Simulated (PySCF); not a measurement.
NMR shielding calculation of CH$_{9}$NSi$_{2}$

CH$_{9}$NSi$_{2}$, SMILES N[SiH2]C[SiH3], computed with GIAO HSE06/IGLO-III NMR shielding, non-relativistic, IEF-PCM methanol (PySCF 2.14.0).

The geometry comes from this level: GFN2-xTB. It belongs to a series of runs on one base structure; here: solvent methanol; HSE06/IGLO-III; level_shift 0.1; aux def2-qzvpp-jkfit. Figures and captions count atoms from 1; the log counts them from 0 in places.

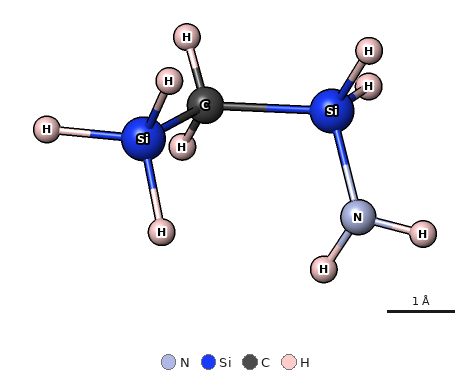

**Figure 1.** The structure as given in the input (ball-and-stick view, seen at a tilt). Bond lengths as drawn: C–H 1.09 Å, C–Si 1.90 Å, H–N 1.01 Å, H–Si 1.46 to 1.48 Å and N–Si 1.72 Å.

**Input**
```
{"job": {"kind": "nmr", "xc": "HSE06", "basis": "IGLO-III", "solvent": "methanol", "pop": true, "scf": {"level_shift": 0.1, "aux": "def2-qzvpp-jkfit"}}, "charge": 0, "multiplicity": 1}
N     -1.783389     0.755855    -0.515733
Si    -1.134802    -0.799826    -0.158818
C      0.716892    -0.720066    -0.563622
Si     1.685250     0.688096     0.256423
H     -1.474554     1.235624    -1.345374
H     -2.766447     0.918388    -0.373890
H     -1.734788    -1.912437    -0.922321
H     -1.390889    -1.012227     1.266808
H      0.842613    -0.652137    -1.644927
H      1.165219    -1.669993    -0.272679
H      1.598058     0.582039     1.714255
H      3.097414     0.597158    -0.140855
H      1.175033     1.990013    -0.178244
```

The first line tells a small driver script what to run in PySCF; the rest is the geometry in Å.

Run as:
```bash
OMP_NUM_THREADS=1 python <driver script> task.json out
```

**The program's output**
```
final grid: 94400 points
cycle   1  E = -676.9782329345  dE = -4.961e-02  |g| = 4.993e-01  |ddm| = 2.338e+00
cycle   2  E = -676.9694664536  dE =  8.766e-03  |g| = 5.361e-01  |ddm| = 5.134e-01
cycle   3  E = -677.0289231949  dE = -5.946e-02  |g| = 4.379e-02  |ddm| = 2.194e-01
cycle   4  E = -677.0292960978  dE = -3.729e-04  |g| = 2.249e-02  |ddm| = 4.374e-02
cycle   5  E = -677.0294080618  dE = -1.120e-04  |g| = 4.313e-03  |ddm| = 1.447e-02
cycle   6  E = -677.0294112535  dE = -3.192e-06  |g| = 1.036e-03  |ddm| = 3.572e-03
cycle   7  E = -677.0294114407  dE = -1.872e-07  |g| = 1.322e-04  |ddm| = 9.082e-04
cycle   8  E = -677.0294114453  dE = -4.601e-09  |g| = 3.227e-05  |ddm| = 2.243e-04
cycle   9  E = -677.0294114457  dE = -4.256e-10  |g| = 6.738e-06  |ddm| = 7.127e-05
level shift removed, Fock matrix diagonalised once more
converged SCF energy = -677.0294114457

GIAO shielding tensors (ppm)
atom      isotropic    diamagn.    paramagn.     s11        s22        s33       span
  0 N      253.840     315.507     -61.667    225.507    254.131    281.882     56.375
  1 Si     373.885     891.279    -517.394    342.157    356.934    422.564     80.407
  2 C      194.534     251.566     -57.032    185.591    193.684    204.328     18.736
  3 Si     416.369     889.349    -472.980    391.058    398.015    460.034     68.976
  4 H       31.445      31.553      -0.108     24.370     29.046     40.920     16.550
  5 H       31.397      30.075       1.323     24.172     26.612     43.408     19.236
  6 H       26.349      29.603      -3.255     22.697     24.584     31.765      9.068
  7 H       26.976      30.853      -3.877     24.357     24.981     31.588      7.231
  8 H       31.395      29.299       2.096     27.424     28.677     38.085     10.661
  9 H       31.791      28.834       2.957     27.010     28.704     39.658     12.648
 10 H       27.780      30.347      -2.567     24.729     25.858     32.753      8.023
 11 H       27.609      29.418      -1.809     24.355     25.412     33.058      8.703
 12 H       27.647      30.703      -3.055     24.019     27.028     31.896      7.877
```

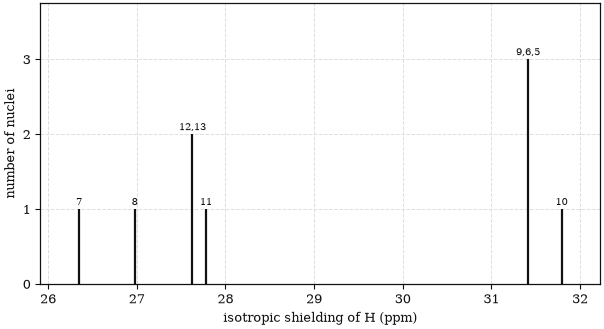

**Figure 2.** Isotropic shieldings of the hydrogen nuclei in this fixed geometry, labelled by atom number; shielding grows to the right, so chemical shift grows to the left. The least shielded is H7 (26.3 ppm), the most shielded H10 (31.8 ppm).

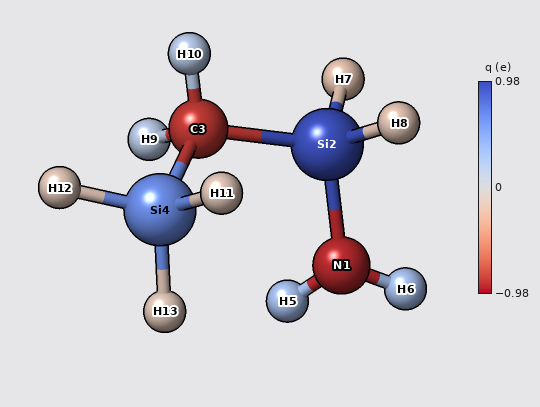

**Figure 3.** IAO charges, as the colour of each atom (ball-and-stick view, seen at a tilt; atoms are numbered from 1 in the order of the input). By element: N −0.90, Si +0.63 to +0.94, C −0.86 and H −0.18 to +0.29 e.

**Summary**

- outcome: converged
- total energy: −677.029411 hartree
- HOMO: −6.88 eV
- LUMO: 0.25 eV
- dipole moment: 1.79 D
- isotropic shielding, N: 253.8 ppm
- isotropic shielding, Si: 373.9 to 416.4 ppm
- isotropic shielding, C: 194.5 ppm
- isotropic shielding, H: 26.3 to 31.8 ppm
- hardware: 1 CPU thread, shared host
- wall time: 31 s
- peak memory: 1.1 GiB

**Remarks**

Settings chosen away from the usual ones: solvent methanol; HSE06/IGLO-III; level_shift 0.1; aux def2-qzvpp-jkfit.

Hardware used: one thread of Intel Xeon Platinum 8488C. The machine was shared with other jobs.
